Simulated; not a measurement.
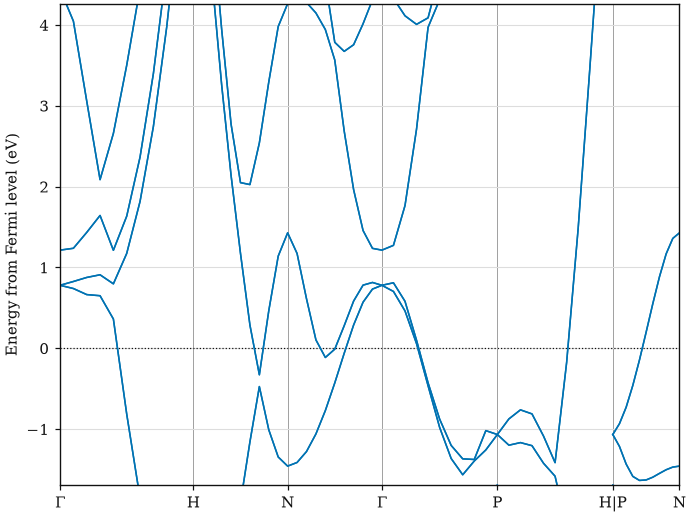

Band structure. Energies are counted from the Fermi level.

Which Bravais lattice do the labels of the path belong to?

Answer. A body-centred cubic lattice: the path Γ–H–N–Γ–P–H|P–N runs through the special points of its Brillouin zone.

Structure: Ta, space group Im-3m (No. 229), 1 atom in the cell, bcc type.

DFT r2SCAN, spin-orbit coupling, plane waves, PAW, 10×10×10 k mesh, 500 eV cutoff, Gaussian smearing of 0.05 eV.

Is there a gap at the Fermi level?

Answer. A metal: 4 spinor bands cross the Fermi level along this path (the two partners of a degenerate pair count as two).

Cost: the r2SCAN single point with spin-orbit coupling behind this took 11 s of wall time on 4 threads of Arm Neoverse V2, with a peak memory of 0.48 GiB. The host was shared, so the time is rough. The program was a development build.
